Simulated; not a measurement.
# The pair H₂···O₂S: a pair, distance and slip

A grid of calculations on the pair H₂···O₂S, to see where the energy is lowest and how it rises around there.

Program: an electronic-structure code. Level of theory: RKS PBE0-D4/def2-TZVPD. These are calculated values, not measurements.

## (1) Starting geometry

5 atoms, charge 0, spin multiplicity 1.

Atoms are counted from 1 here; the program's logs count them from 0.

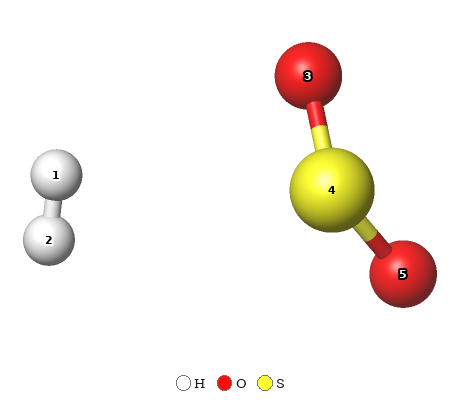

Start geometry, drawn with hydrogen white, oxygen red, sulfur yellow; atoms are numbered from 1 in the order of the file.

As a file:

```
H     0.28689    0.00946   -2.01783
H    -0.43892   -0.21942   -2.12026
O     1.29442   -0.02752    1.01234
S    -0.09730    0.48589    1.12274
O    -1.04509   -0.24841    2.00302
```

This geometry comes from a loose relaxation at PBE in a small basis, which is not shown.

## (2) Relaxing the molecule

input.yaml

```yaml
crystal:
  periodic: [false, false, false]
  atoms:
    - { symbol: H, position_ang: [0.286888, 0.009458, -2.017835] }
    - { symbol: H, position_ang: [-0.438919, -0.219416, -2.120265] }
    - { symbol: O, position_ang: [1.294421, -0.027519, 1.012341] }
    - { symbol: S, position_ang: [-0.097296, 0.485887, 1.122741] }
    - { symbol: O, position_ang: [-1.045094, -0.248411, 2.003018] }
basis:
  gaussian: { orbitals: def2-TZVPD }
hamiltonian:
  xc: pbe0
  dispersion: d4
output:
  forces: true
relax:
  f_tol: 0.003
  max_steps: 120
```

The run is started by

```bash
dft run input.yaml --threads 1 --pin off --max-ram 2560MiB --backend cpu --events-out ev --progress --plain --runs-dir out
```

Log, shortened:

```text
Warning: RAYON_NUM_THREADS=1 ignored (pool sized by the plan → 1); use --threads N
[...]
Functional definition: PBE0
[...]
785 factors; their error is unknown
[...]
mean field -14954.70809369 eV, -549.5753857779 hartree, gradient 5.1e-5 eV, S^2 0.000000; 0 other end points of the search recorded, 0 dependent functions left out
[...]
reference -14954.70813237 eV, -549.5753871994 hartree; 17, 17 occupied and 127, 127 virtual orbitals, 785 factors
relax step   1: F+E_penalty+E_count = -14954.75799491 eV  Δ(F+E_penalty+E_count) = +0.000e0 eV  max|allowed force component| = 3.042e0 eV/Å  Δτ_max = 0.0000 Å  (28 SCF iters, accepted)
[...]
relax step  11: F+E_penalty+E_count = -14954.96258501 eV  Δ(F+E_penalty+E_count) = +2.257e-3 eV  max|allowed force component| = 4.176e-1 eV/Å  Δτ_max = 0.0977 Å  (34 SCF iters, rejected (line search))
[...]
relax step  21: F+E_penalty+E_count = -14954.96628943 eV  Δ(F+E_penalty+E_count) = -8.743e-5 eV  max|allowed force component| = 1.664e-2 eV/Å  Δτ_max = 0.0313 Å  (34 SCF iters, accepted)
[...]
relax step  31: F+E_penalty+E_count = -14954.96637695 eV  Δ(F+E_penalty+E_count) = +2.442e-5 eV  max|allowed force component| = 3.063e-2 eV/Å  Δτ_max = 0.0078 Å  (32 SCF iters, rejected (line search))
[...]
relax step  41: F+E_penalty+E_count = -14954.96646194 eV  Δ(F+E_penalty+E_count) = -1.138e-6 eV  max|allowed force component| = 1.983e-3 eV/Å  Δτ_max = 0.0043 Å  (34 SCF iters, accepted)
[...]
relax step  42: F+E_penalty+E_count = -14954.96646251 eV  Δ(F+E_penalty+E_count) = -5.675e-7 eV  max|allowed force component| = 2.277e-3 eV/Å  Δτ_max = 0.0041 Å  (34 SCF iters, accepted)
785 factors; their error is unknown
[...]
mean field -14954.91600330 eV, -549.5830263153 hartree, gradient 2.5e-5 eV, S^2 0.000000; 1 other end points of the search recorded, 0 dependent functions left out
[...]
reference -14954.91604074 eV, -549.5830276910 hartree; 17, 17 occupied and 127, 127 virtual orbitals, 785 factors
Total energy: -14954.96649995 eV, -549.5848820326 hartree
Atom 0 at     0.161483    -0.105587    -2.024357 Å, force    -0.002277    -0.000258     0.000259 eV/Å
Atom 1 at    -0.575010    -0.200696    -1.943592 Å, force     0.002270     0.000267    -0.000240 eV/Å
Atom 2 at     1.389492     0.036822     1.229589 Å, force     0.000672    -0.000721     0.000127 eV/Å
Atom 3 at     0.061360     0.569129     1.223041 Å, force    -0.000715     0.001203    -0.000259 eV/Å
Atom 4 at    -1.037326    -0.299669     1.515319 Å, force     0.000050    -0.000492     0.000113 eV/Å
Dipole moment:    -0.055018     0.321332    -0.089534 e Å
```

Wall time 2.8 min (1 thread of Arm Neoverse V2, shared host); peak memory 0.25 GiB.

Relaxation path: (not every step is listed) (the energy doesn't fall at every step)

| step | energy from step 1 (eV) | largest force component (eV/Å) |
| --- | --- | --- |
| 1 | 0.0000 | 3.0422 |
| 2 | -0.0821 | 2.8760 |
| 3 | -0.1103 | 2.6142 |
| 4 | -0.1379 | 2.2021 |
| 5 | -0.1895 | 0.4627 |
| 6 | -0.1982 | 0.3230 |
| 7 | -0.1989 | 0.4175 |
| 8 | -0.1992 | 0.4098 |
| 9 | -0.1235 | 1.8885 |
| 11 | -0.2046 | 0.4176 |
| 13 | -0.2071 | 0.0657 |
| 15 | -0.2072 | 0.2503 |
| 17 | -0.2078 | 0.1244 |
| 19 | -0.2082 | 0.0209 |
| 21 | -0.2083 | 0.0166 |
| 23 | -0.2084 | 0.0123 |
| 25 | -0.2084 | 0.0668 |
| 27 | -0.2084 | 0.0008 |
| 29 | -0.2084 | 0.0033 |
| 31 | -0.2084 | 0.0306 |
| 33 | -0.2084 | 0.0522 |
| 35 | -0.2084 | 0.0199 |
| 37 | -0.2085 | 0.0066 |
| 38 | -0.2085 | 0.0110 |
| 39 | -0.2085 | 0.0094 |
| 40 | -0.2085 | 0.0039 |
| 41 | -0.2085 | 0.0020 |
| 42 | -0.2085 | 0.0023 |

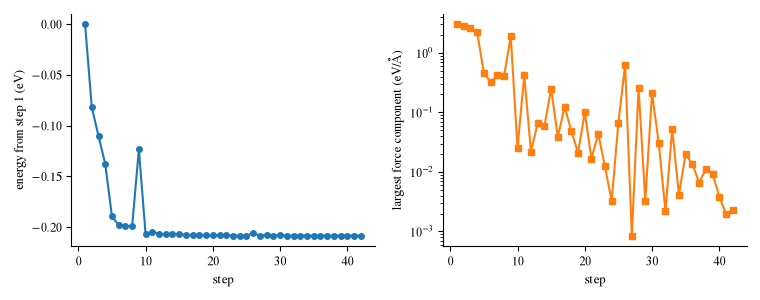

Energy and force, step by step.

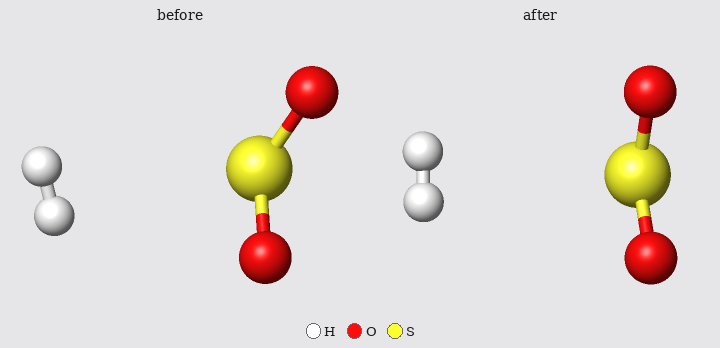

Before and after, at one scale.

Bonds that changed most:

| bond | before (Å) | after (Å) | change (Å) |
| --- | --- | --- | --- |
| O3–S4 | 1.487 | 1.431 | -0.057 |
| S4–O5 | 1.487 | 1.431 | -0.057 |
| H1–H2 | 0.768 | 0.747 | -0.021 |

## (3) Reference: SO2 by itself

input.yaml

```yaml
crystal:
  periodic: [false, false, false]
  atoms:
    - { symbol: O, position_ang: [1.389492, 0.036822, 1.229589] }
    - { symbol: S, position_ang: [0.06136, 0.569129, 1.223041] }
    - { symbol: O, position_ang: [-1.037326, -0.299669, 1.515319] }
basis:
  gaussian: { orbitals: def2-TZVPD }
hamiltonian:
  xc: pbe0
  dispersion: d4
output:
  forces: true
```

The run is started by

```bash
dft run input.yaml --threads 1 --pin off --max-ram 2560MiB --backend cpu --events-out ev --progress --plain --runs-dir out
```

Log, shortened:

```text
Warning: RAYON_NUM_THREADS=1 ignored (pool sized by the plan → 1); use --threads N
[...]
[... 1 set-up line as earlier in the session ...]
[...]
683 factors; their error is unknown
[...]
mean field -14923.11307302 eV, -548.4142901841 hartree, gradient 2.2e-5 eV, S^2 0.000000; 0 other end points of the search recorded, 0 dependent functions left out
[...]
reference -14923.11310720 eV, -548.4142914400 hartree; 16, 16 occupied and 110, 110 virtual orbitals, 683 factors
Total energy: -14923.14890730 eV, -548.4156070697 hartree
Atom 0 at     1.389492     0.036822     1.229589 Å, force    -0.000862     0.006434    -0.001389 eV/Å
Atom 1 at     0.061360     0.569129     1.223041 Å, force     0.002099    -0.012816     0.002733 eV/Å
Atom 2 at    -1.037326    -0.299669     1.515319 Å, force    -0.001237     0.006382    -0.001345 eV/Å
Dipole moment:    -0.053758     0.328261    -0.070011 e Å
```

Run time: 2.6 s. Hardware: 1 thread of Arm Neoverse V2, shared host; peak memory 0.19 GiB.

## (4) The part H2 alone

input.yaml

```yaml
crystal:
  periodic: [false, false, false]
  atoms:
    - { symbol: H, position_ang: [0.161483, -0.105587, -2.024357] }
    - { symbol: H, position_ang: [-0.57501, -0.200696, -1.943592] }
basis:
  gaussian: { orbitals: def2-TZVPD }
hamiltonian:
  xc: pbe0
  dispersion: d4
output:
  forces: true
```

The run is started by

```bash
dft run input.yaml --threads 1 --pin off --max-ram 2560MiB --backend cpu --events-out ev --progress --plain --runs-dir out
```

Log, shortened:

```text
Warning: RAYON_NUM_THREADS=1 ignored (pool sized by the plan → 1); use --threads N
[...]
[... 1 set-up line as earlier in the session ...]
[...]
102 factors; their error is unknown
[...]
mean field -31.78977526 eV, -1.1682526930 hartree, gradient 6.6e-5 eV, S^2 0.000000; 0 other end points of the search recorded, 0 dependent functions left out
[...]
reference -31.78978964 eV, -1.1682532215 hartree; 1, 1 occupied and 17, 17 virtual orbitals, 102 factors
Total energy: -31.79139648 eV, -1.1683122715 hartree
Atom 0 at     0.161483    -0.105587    -2.024357 Å, force    -0.027523    -0.003554     0.003018 eV/Å
Atom 1 at    -0.575010    -0.200696    -1.943592 Å, force     0.027523     0.003554    -0.003018 eV/Å
Dipole moment:     0.000000     0.000000    -0.000000 e Å
```

Run time: 0.11 s. Hardware: 1 thread of Arm Neoverse V2, shared host; peak memory 0.071 GiB.

## (5) The grid

First coordinate, separation of S4 and H1 along their line in the relaxed pair: 9 values from 2.787 to 4.787 Å. Second coordinate, sideways slip of H1, H2: 9 values from −3.00 Å.

Nothing else is relaxed (both partners rigid). Energies count from the two partners far apart, frozen as in the relaxed pair, each in its own basis (no counterpoise correction). Points are written as (first, second).

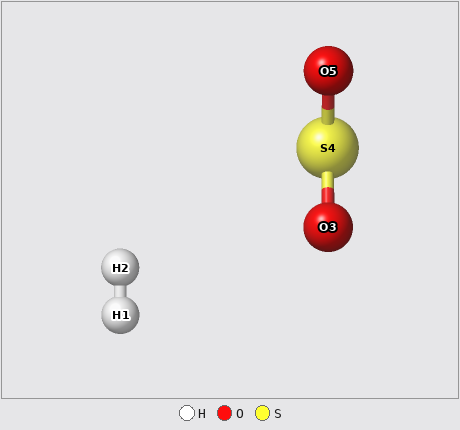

The geometry at (3.545 Å, −2.25 Å).

Below, 3 of the grid's runs; all are launched alike.

## (6) Grid point (3.545 Å, −2.25 Å)

input.yaml

```yaml
crystal:
  periodic: [false, false, false]
  atoms:
    - { symbol: H, position_ang: [2.388994, 0.210366, -2.253011] }
    - { symbol: H, position_ang: [1.6525, 0.115257, -2.172247] }
    - { symbol: O, position_ang: [1.389492, 0.036822, 1.229589] }
    - { symbol: S, position_ang: [0.06136, 0.569129, 1.223041] }
    - { symbol: O, position_ang: [-1.037326, -0.299669, 1.515319] }
basis:
  gaussian: { orbitals: def2-TZVPD }
hamiltonian:
  xc: pbe0
  dispersion: d4
output:
  forces: true
```

The run is started by

```bash
dft run input.yaml --threads 1 --pin off --max-ram 2560MiB --backend cpu --events-out ev --progress --plain --runs-dir out
```

Log, shortened:

```text
Warning: RAYON_NUM_THREADS=1 ignored (pool sized by the plan → 1); use --threads N
[...]
[... 1 set-up line as earlier in the session ...]
[...]
785 factors; their error is unknown
[...]
mean field -14954.90263670 eV, -549.5825351017 hartree, gradient 5.1e-5 eV, S^2 0.000000; 0 other end points of the search recorded, 0 dependent functions left out
[...]
reference -14954.90267527 eV, -549.5825365190 hartree; 17, 17 occupied and 127, 127 virtual orbitals, 785 factors
Total energy: -14954.94841423 eV, -549.5842173950 hartree
Atom 0 at     2.388994     0.210366    -2.253011 Å, force    -0.034510     0.000967     0.014593 eV/Å
Atom 1 at     1.652500     0.115257    -2.172247 Å, force     0.030416    -0.001398    -0.016535 eV/Å
Atom 2 at     1.389492     0.036822     1.229589 Å, force    -0.009841     0.009217     0.003577 eV/Å
Atom 3 at     0.061360     0.569129     1.223041 Å, force     0.021486    -0.010510     0.000192 eV/Å
Atom 4 at    -1.037326    -0.299669     1.515319 Å, force    -0.007551     0.001724    -0.001827 eV/Å
Dipole moment:    -0.042924     0.326061    -0.071060 e Å
```

Wall time 3.7 s (1 thread of Arm Neoverse V2, shared host); peak memory 0.23 GiB.

That is −0.78 kJ/mol from the zero.

## (7) Grid point (4.787 Å, 2.25 Å)

Changes to input.yaml since step 6:

```diff
@@ -3,4 +3,4 @@
   atoms:
-    - { symbol: H, position_ang: [2.388994, 0.210366, -2.253011] }
-    - { symbol: H, position_ang: [1.6525, 0.115257, -2.172247] }
+    - { symbol: H, position_ang: [-2.014868, -0.766289, -3.454972] }
+    - { symbol: H, position_ang: [-2.751361, -0.861398, -3.374207] }
     - { symbol: O, position_ang: [1.389492, 0.036822, 1.229589] }
```

The run is started by

```bash
dft run input.yaml --threads 1 --pin off --max-ram 2560MiB --backend cpu --events-out ev --progress --plain --runs-dir out
```

Log, shortened:

```text
Warning: RAYON_NUM_THREADS=1 ignored (pool sized by the plan → 1); use --threads N
[...]
[... 1 set-up line as earlier in the session ...]
[...]
785 factors; their error is unknown
[...]
mean field -14954.90338810 eV, -549.5825627150 hartree, gradient 1.9e-5 eV, S^2 0.000000; 0 other end points of the search recorded, 0 dependent functions left out
[...]
reference -14954.90343013 eV, -549.5825642595 hartree; 17, 17 occupied and 127, 127 virtual orbitals, 785 factors
Total energy: -14954.94300713 eV, -549.5840186875 hartree
Atom 0 at    -2.014868    -0.766289    -3.454972 Å, force    -0.025327    -0.004410     0.000571 eV/Å
Atom 1 at    -2.751361    -0.861398    -3.374207 Å, force     0.027081     0.005026     0.001265 eV/Å
Atom 2 at     1.389492     0.036822     1.229589 Å, force     0.001363     0.005406    -0.002033 eV/Å
Atom 3 at     0.061360     0.569129     1.223041 Å, force    -0.003908    -0.013785     0.001714 eV/Å
Atom 4 at    -1.037326    -0.299669     1.515319 Å, force     0.000790     0.007763    -0.001516 eV/Å
Dipole moment:    -0.056507     0.326311    -0.070823 e Å
```

It took 3.4 s on 1 thread of Arm Neoverse V2, shared host; peak memory 0.23 GiB.

Energy on the map's scale: −0.26 kJ/mol.

## (8) The run at (3.294 Å, 0.00 Å)

Changes to input.yaml since step 7:

```diff
@@ -3,4 +3,4 @@
   atoms:
-    - { symbol: H, position_ang: [-2.014868, -0.766289, -3.454972] }
-    - { symbol: H, position_ang: [-2.751361, -0.861398, -3.374207] }
+    - { symbol: H, position_ang: [0.160751, -0.100654, -2.000614] }
+    - { symbol: H, position_ang: [-0.575742, -0.195763, -1.919849] }
     - { symbol: O, position_ang: [1.389492, 0.036822, 1.229589] }
```

The run is started by

```bash
dft run input.yaml --threads 1 --pin off --max-ram 2560MiB --backend cpu --events-out ev --progress --plain --runs-dir out
```

Log, shortened:

```text
Warning: RAYON_NUM_THREADS=1 ignored (pool sized by the plan → 1); use --threads N
[...]
[... 1 set-up line as earlier in the session ...]
[...]
785 factors; their error is unknown
[...]
mean field -14954.91576440 eV, -549.5830175358 hartree, gradient 3.4e-5 eV, S^2 0.000000; 0 other end points of the search recorded, 0 dependent functions left out
[...]
reference -14954.91580183 eV, -549.5830189113 hartree; 17, 17 occupied and 127, 127 virtual orbitals, 785 factors
Total energy: -14954.96647841 eV, -549.5848812412 hartree
Atom 0 at     0.160751    -0.100654    -2.000614 Å, force    -0.002075    -0.000448    -0.001071 eV/Å
Atom 1 at    -0.575742    -0.195763    -1.919849 Å, force     0.001891     0.000037    -0.001277 eV/Å
Atom 2 at     1.389492     0.036822     1.229589 Å, force     0.000631    -0.001006     0.000429 eV/Å
Atom 3 at     0.061360     0.569129     1.223041 Å, force    -0.000787     0.002068     0.001530 eV/Å
Atom 4 at    -1.037326    -0.299669     1.515319 Å, force     0.000340    -0.000652     0.000389 eV/Å
Dipole moment:    -0.055117     0.321190    -0.090179 e Å
```

It took 3.7 s on 1 thread of Arm Neoverse V2, shared host; peak memory 0.23 GiB.

That is −2.53 kJ/mol from the zero.

## (9) All points together

81 points were computed. Energies in kJ/mol, from the two partners far apart, frozen as in the relaxed pair, each in its own basis (no counterpoise correction):

```
sideways slip of H1, H2 (Å) ↓, separation of S4 and H1 along their line in the relaxed pair (Å) →  2.787  2.896  3.075  3.294  3.545  3.823  4.124  4.446  4.787
                                                                                             3.00  −0.60  −0.57  −0.51  −0.44  −0.36  −0.29  −0.23  −0.19  −0.16
                                                                                             2.25  −0.59  −0.71  −0.79  −0.77  −0.68  −0.56  −0.43  −0.34  −0.26
                                                                                             1.50  −0.14  −0.68  −1.15  −1.31  −1.22  −1.00  −0.77  −0.57  −0.42
                                                                                             0.75   0.10  −0.91  −1.77  −2.06  −1.92  −1.56  −1.17  −0.84  −0.59
                                                                                             0.00   0.28  −1.03  −2.15  −2.53  −2.35  −1.91  −1.42  −1.00  −0.68
                                                                                            −0.75   2.71   0.75  −1.06  −1.91  −2.02  −1.73  −1.31  −0.93  −0.64
                                                                                            −1.50   4.56   2.39   0.26  −0.90  −1.27  −1.19  −0.95  −0.69  −0.48
                                                                                            −2.25   2.51   1.30   0.10  −0.57  −0.78  −0.74  −0.59  −0.44  −0.31
                                                                                            −3.00  −0.02  −0.29  −0.53  −0.62  −0.58  −0.47  −0.36  −0.26  −0.19
```

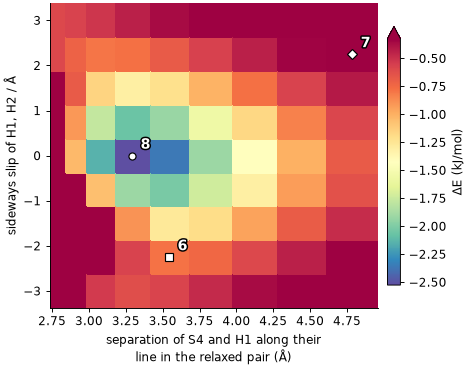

The map; numbers mark the steps of this session that print a point's run. Drawn: one coloured cell a grid point, one colour for all values above the top of the scale.

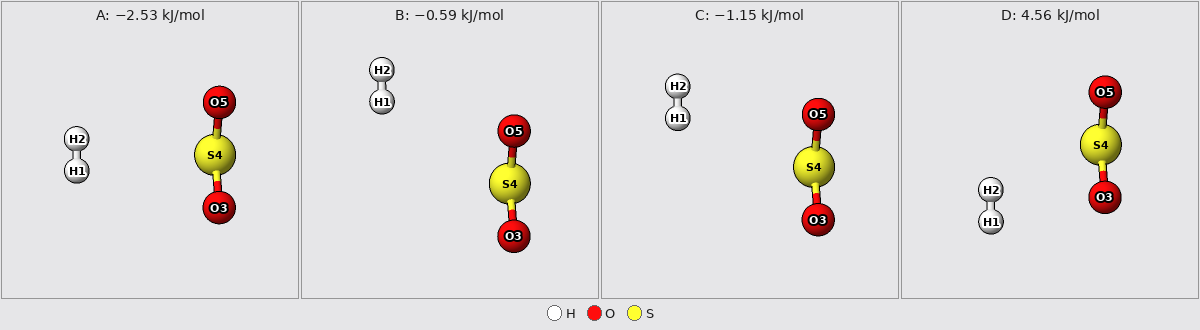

Structures on the grid, at one scale: A at (3.294 Å, 0.00 Å); B at (2.787 Å, 2.25 Å); C at (3.075 Å, 1.50 Å); D at (2.787 Å, −1.50 Å).

On the same grid, largest force on an atom (eV/Å):

```
sideways slip of H1, H2 (Å) ↓, separation of S4 and H1 along their line in the relaxed pair (Å) →  2.787  2.896  3.075  3.294  3.545  3.823  4.124  4.446  4.787
                                                                                             3.00   0.03   0.03   0.03   0.03   0.03   0.03   0.03   0.03   0.03
                                                                                             2.25   0.05   0.04   0.04   0.03   0.03   0.03   0.03   0.03   0.03
                                                                                             1.50   0.09   0.07   0.04   0.04   0.03   0.03   0.03   0.03   0.03
                                                                                             0.75   0.11   0.08   0.04   0.03   0.03   0.02   0.02   0.02   0.02
                                                                                             0.00   0.13   0.08   0.03   0.00   0.01   0.02   0.02   0.02   0.02
                                                                                            −0.75   0.18   0.13   0.07   0.04   0.03   0.03   0.02   0.02   0.02
                                                                                            −1.50   0.22   0.16   0.10   0.06   0.04   0.03   0.03   0.03   0.03
                                                                                            −2.25   0.15   0.12   0.08   0.05   0.04   0.03   0.03   0.03   0.03
                                                                                            −3.00   0.07   0.06   0.04   0.04   0.03   0.03   0.03   0.03   0.03
```

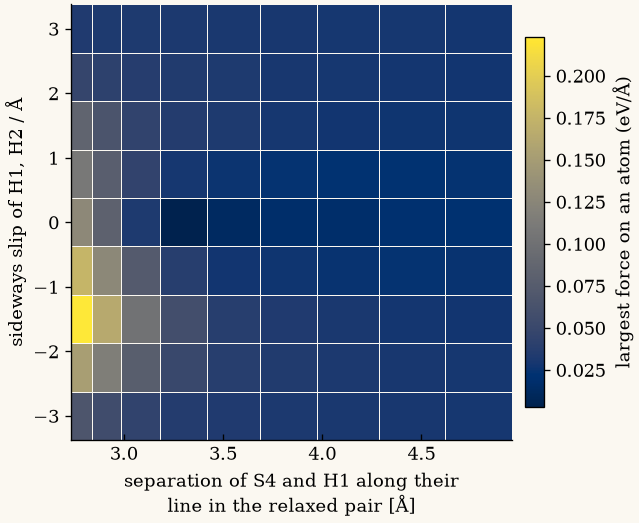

The largest force on an atom over the grid. The picture shows one coloured cell a grid point.

## (10) What came out

| quantity | value |
| --- | --- |
| lowest point | (3.294 Å, 0.00 Å), −2.53 kJ/mol |
| highest computed point | (2.787 Å, −1.50 Å), 7.09 kJ/mol above the lowest |
| largest force on an atom (eV/Å) | 0.00 at (3.294 Å, 0.00 Å) to 0.22 at (2.787 Å, −1.50 Å); 0.00 at the lowest point |
| time for the whole task | 7.9 min on 1 thread, shared host |

The lowest computed point is at (3.294 Å, 0.00 Å), −2.53 kJ/mol from the two partners far apart, frozen as in the relaxed pair, each in its own basis (no counterpoise correction). The grid is coarse, so the true minimum lies between grid points and may sit elsewhere than the lowest one. It is the only kind of minimum in the scanned range. The highest computed point, (2.787 Å, −1.50 Å), lies 7.09 kJ/mol above the lowest. Round the minimum the valley is somewhat tilted: raising the first coordinate shifts the best value of sideways slip of H1, H2 downwards (coupling k₁₂/√(k₁₁k₂₂) about 0.2). Without a counterpoise correction the wells come out somewhat too deep.
